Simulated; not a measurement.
# AlGaN₂: crystal structure

AlGaN₂ (space group P4̄m2, No. 115), a = 3.113 Å and c = 21.954 Å. This is the relaxed structure, by LDA.

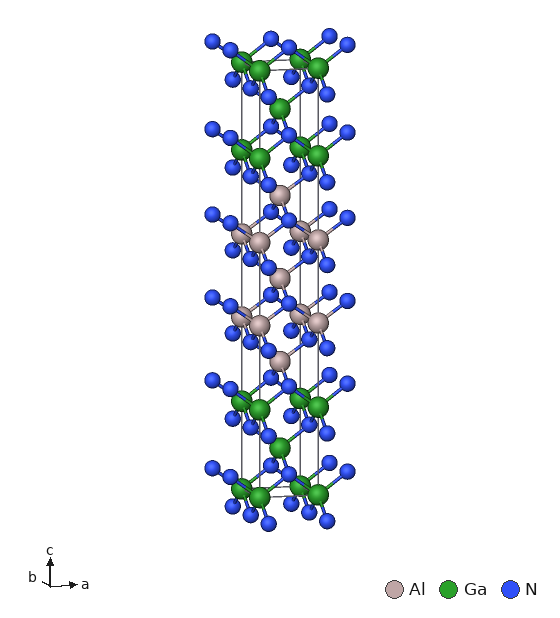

The frame is the conventional cell. Atoms beyond the cell are drawn where they complete the neighbours of those inside.

**By how many N atoms is Al surrounded, and in which shape?** Four N, at the corners of a tetrahedron, 1.88–1.89 Å away.

**How many N atoms surround each Ga, and how are they arranged?** Four N, at the corners of a tetrahedron, 1.92–1.93 Å away.

This arrangement was built for the calculation; it isn't taken from a measured crystal.

Cost of the run (cell relaxation, LDA, AlGaN2, 20 atoms, k-mesh 8×8×2, cutoff 420 eV): 27 s of wall time on 8 threads of Arm Neoverse V1, shared host.
